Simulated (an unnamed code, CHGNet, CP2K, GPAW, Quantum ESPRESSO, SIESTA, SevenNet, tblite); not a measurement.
# Which run comes nearest? Generalised stacking fault on (111) (glide set) of a GaP-AlP solid solution (72 atoms)

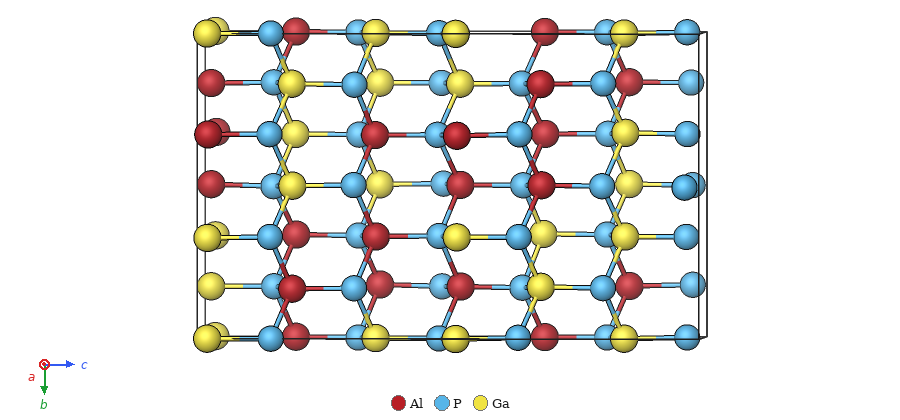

The cell (aluminium red, phosphorus blue, gallium yellow). Bonds to atoms that aren't drawn are left out. Some periodic images of atoms are drawn too.

The cell holds 72 atoms: 18 Al, 36 P and 18 Ga. Its edges and angles: a = 6.683 Å, b = 11.576 Å, c = 19.136 Å, α = 90.0°, β = 86.7°, γ = 90.0°. Zinc-blende GaP lattice (a = 5.4569 Å, the value set for the mixture), cell with z along [111], 1 x 3 x 2 periods; the third cell vector is tilted by 0.167 of 1/2[11-2] and lengthened by 0.2 Å, so the cell holds one fault (glide set); displaced by a Gaussian of 0.01 Å; 18 of 36 Ga sites given to Al at random (lattice constant by Vegard's rule between GaP and AlP). Then every atom was moved at random, 0.02 Å r.m.s. a Cartesian component.

Geometry: as built.

The reference, a calculation:

* method: Kohn-Sham DFT, PBE, SSSP efficiency 1.3.0 pseudopotentials, plane waves (Quantum ESPRESSO 7.5); sssp-pbe-1.3.0-efficiency, cutoffs 60/480 Ry, Γ point
* r.m.s. force component: 0.512 eV/Å
* longest force: 3.087 eV/Å
* pressure: 2.959 GPa
* gap (highest filled to lowest empty level): 0.4491 eV
* time: 13 min on 4 MPI ranks of Arm Neoverse V1, shared host
* CPU time: 50 min

Runs, in no order:
A. tblite GFN1-xTB: GFN1-xTB tight binding, diagonalisation
B. SevenNet l3i5 potential: machine-learned interatomic potential SevenNet l3i5, trained on PBE(+U) plane-wave data
C. CP2K PBE, DZVP-MOLOPT-SR, 800/50 Ry, diagonalisation: Kohn-Sham DFT, PBE, GTH-PBE pseudopotentials, Gaussian and plane waves, DZVP-MOLOPT-SR-GTH, diagonalisation
D. CP2K PBE, DZVP-MOLOPT-SR, 280/50 Ry, diagonalisation: Kohn-Sham DFT, PBE, GTH-PBE pseudopotentials, Gaussian and plane waves, DZVP-MOLOPT-SR-GTH, diagonalisation
E. SIESTA vdW-DF2, PBE potentials, DZP, shift 0.01 Ry, mesh 300 Ry: Kohn-Sham DFT, vdW-DF2, PseudoDojo 0.4.1 norm-conserving pseudopotentials (converted to PSML), numerical atomic orbitals (DZP), diagonalisation

Q: Order them from the smallest to the largest r.m.s. force difference.

C, E, B, A, D.

```csv
run,"Δ force, r.m.s. (meV/Å)",share of r.m.s. force (%)
"C. CP2K PBE, DZVP-MOLOPT-SR, 800/50 Ry, diagonalisation",28.7,5.60
"E. SIESTA vdW-DF2, PBE potentials, DZP, shift 0.01 Ry, mesh 300 Ry",67.7,13.2
B. SevenNet l3i5 potential,141,27.5
A. tblite GFN1-xTB,420,82.0
"D. CP2K PBE, DZVP-MOLOPT-SR, 280/50 Ry, diagonalisation",1485,290
```

Periodic xTB results under one method name differ between programs and library versions. Machine-learned potentials mimic data converged in k, so the reference's own k-point error enters their differences. The electronic-structure runs sample only Γ, in a cell whose shortest periodic width is 7 Å.

[Logs are printed without paths, hosts, clocks, repeated set-up lines and the standing remarks that a program may print on its own settings, such as how far it seeks lower states.]

[Hosts, paths, dates, database ids (printed as entryN), source tags and the programs' standing remarks are cut or masked in the printed files.]
